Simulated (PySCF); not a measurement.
## Electronic structure of H$_{3}$O$_{3}$Pb (charge +1) in real space

Input file:

```
mol = gto.M(atom='''
Pb     0.00000     0.00000     0.12022
O      2.00309     0.33897     0.12031
H      2.49951    -0.50157     0.12054
O     -1.29510     1.56524     0.12031
H     -0.81539     2.41543     0.12054
O     -0.70799    -1.90421     0.12031
H     -1.68413    -1.91386     0.12054''',
    basis={'Pb': 'def2-SVP', 'O': 'def2-SVP', 'H': 'def2-SVP'},
    ecp={'Pb': 'def2-SVP'},
    charge=1, spin=0)
mf = dft.RKS(mol, xc='PBE0')
mf.grids.atom_grid = (75, 302)  # f atoms: at least (60, 302), unpruned
mf = mf.density_fit()  # Pb def2-universal-JKFIT, O def2-universal-JKFIT, H def2-universal-JKFIT
mf.conv_tol = 1e-09; mf.max_cycle = 55
mf.kernel(dm0)
```

Command:

```sh
OMP_NUM_THREADS=2 python run.py
```

Core potentials replace the inner electrons of Pb.

Theory: RKS PBE0, Pb def2-SVP with ECP60, O def2-SVP, H def2-SVP; non-relativistic Hamiltonian with scalar-relativistic core potentials where named; density fitting (PySCF).

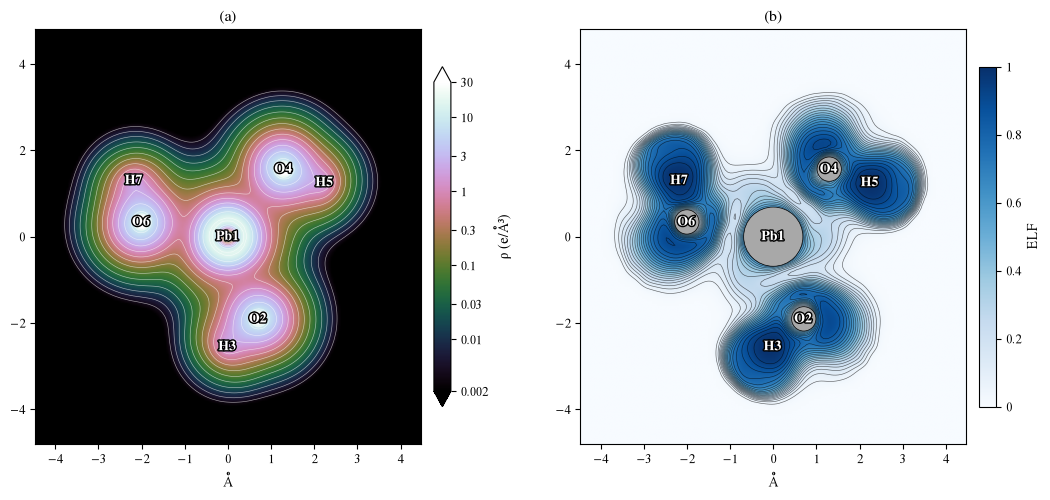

Figure 1. (a) electron density; (b) electron localisation function on the molecular plane. Grey discs cover the atomic cores in the ELF map.

Q: Interpret the plot.

A: Atoms in the plane: Pb, O and H.
Pb–O (2.03 Å): ρ at the midpoint is about 0.81 e/Å³; the ELF peaks at about 0.80 in the valence shell of O, 0.6 Å from its nucleus, and drops to about 0.20 between the two atoms.
O–H (0.98 Å): the density is about 3.7 e/Å³ at the midpoint; the ELF climbs to about 1 towards the hydrogen, as it does in any bond to H: a covalent bond by its length.
The ELF also peaks beside O2, O6 and O4, away from the bonds: lone-pair regions.

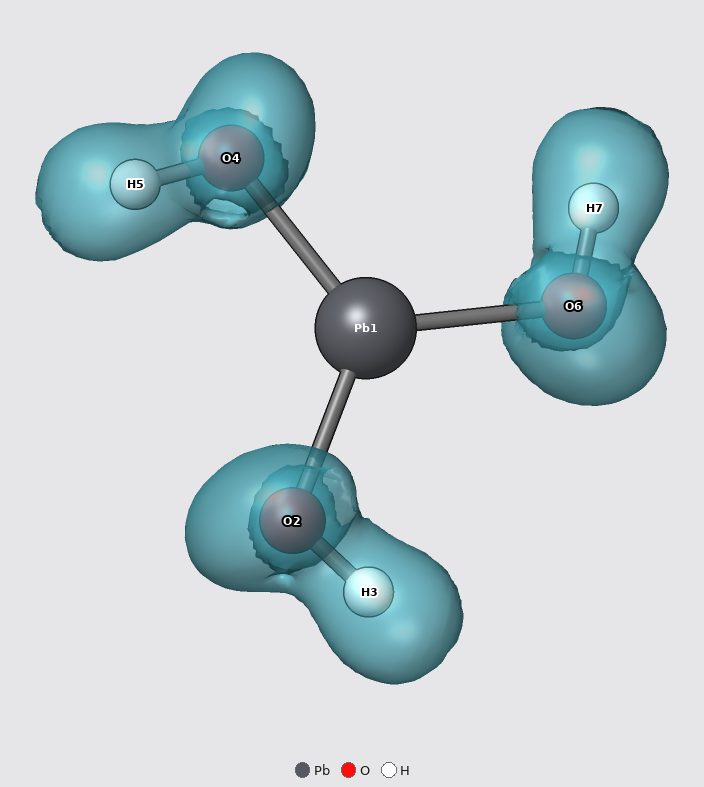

Figure 2. Isosurface of the ELF at 0.75 (cyan), seen at a tilt. Only the valence region is drawn (cores and ρ < 0.01 e/Å³ removed).

Q: Identify the bonds, lone pairs and shells in this picture.

A: At this value the surface marks out three joined regions spread over several atoms (H, O), in which their bonds and any lone pairs are merged.

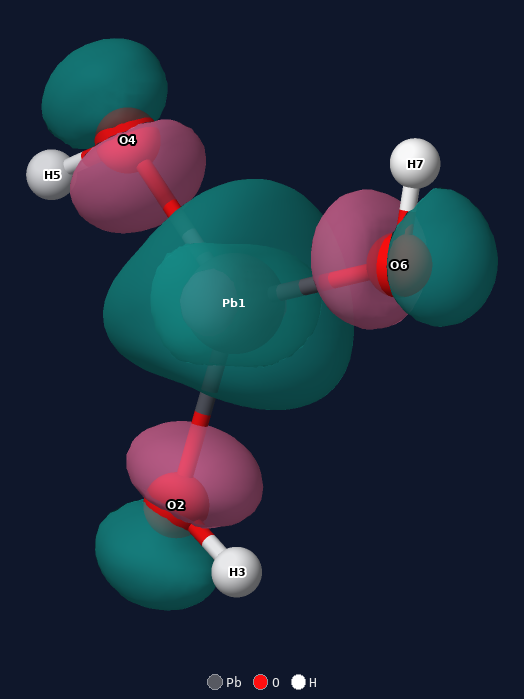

Figure 3. The LUMO at ±0.15 Å⁻³ᐟ² (teal and pink are the two phases), seen at an oblique angle.

Q: What is the character of this orbital?

A: By Hirshfeld shares it lies mainly on Pb1 (about 35 %), O2 (about 20 %), O4 (about 20 %) and O6 (about 20 %); it is symmetric in the molecular plane (an in-plane orbital: σ, lone-pair or in-plane π type). Its energy is −10.04 eV.

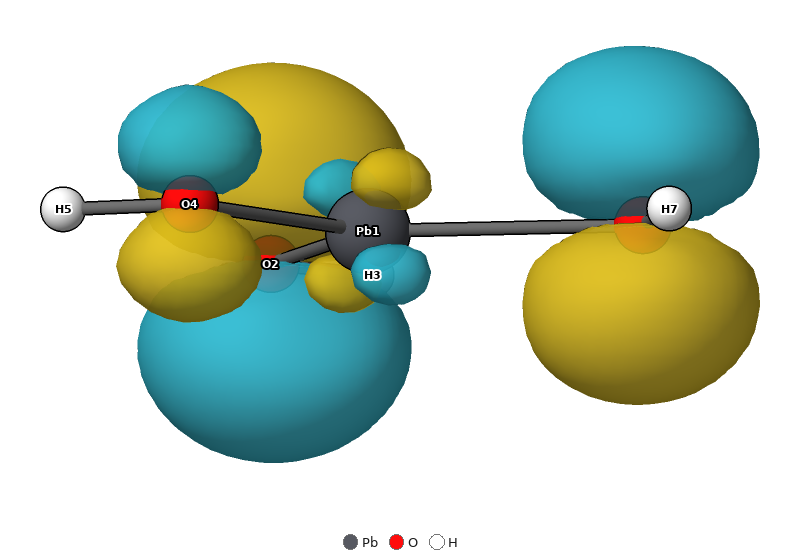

Figure 4. The HOMO at ±0.1 Å⁻³ᐟ² (yellow and cyan are the two phases), seen from one side.

Q: Describe this orbital and give its energy.

A: Its weight (Hirshfeld) is mainly on O2 (about 55 %) and O6 (about 30 %); it changes sign across the molecular plane (π type). It is one of a degenerate set, so its orientation is arbitrary. Its energy is −15.05 eV.

The PySCF run behind this (7 atoms in its input) needed 6.4 s (wall time) on 2 threads of Arm Neoverse V2. The host was shared, so the time is rough.
